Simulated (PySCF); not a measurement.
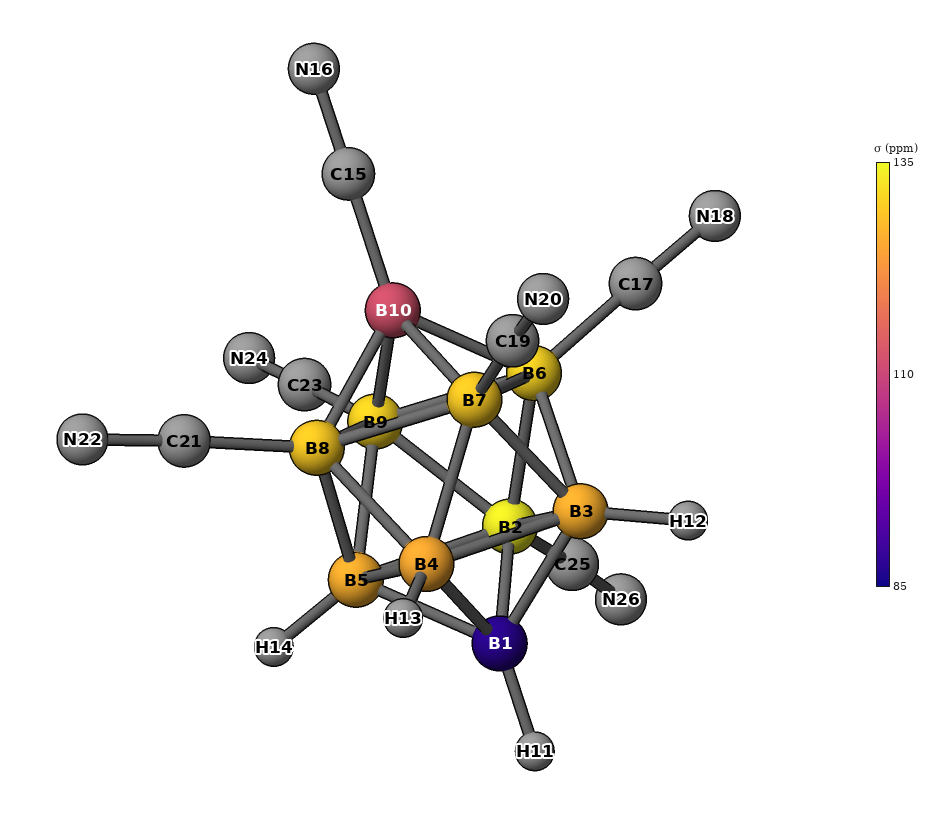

Atoms are coloured by their isotropic NMR shieldings (B only, the others grey). The species has charge −2 and is a spin singlet. The computed structure is the end point of a GFN2-xTB optimisation. No frequency run is at hand to confirm it as a minimum. Level of theory: GIAO B97-D/pcSseg-1 NMR shielding, non-relativistic, gas phase (PySCF 2.14.0).

**Which B atom is the most shielded (lowest chemical shift)?**

B2 (134.0 ppm).

**Which B atom is the least shielded (highest chemical shift)?**

B1 (87.6 ppm).

**How wide is the range of B shifts?**

46.4 ppm.

List the isotropic NMR shieldings of the B atoms.

```tsv
atom	σ (ppm)
B1	87.6
B2	134.0
B3	126.5
B4	125.7
B5	126.5
B6	131.1
B7	129.9
B8	129.9
B9	131.1
B10	112.2
```

The geometry is semi-empirical. Around B such bond lengths and angles can be off by a tenth of an ångström or more and by several degrees, and values that hang on the shape move with them.

Timing: the B97-D/pcSseg-1 NMR shielding run behind this (26 atoms in its input) took 94 s of wall time on one thread of Arm Neoverse N1, with a peak memory of 0.61 GiB. The host was shared, so the time is rough.
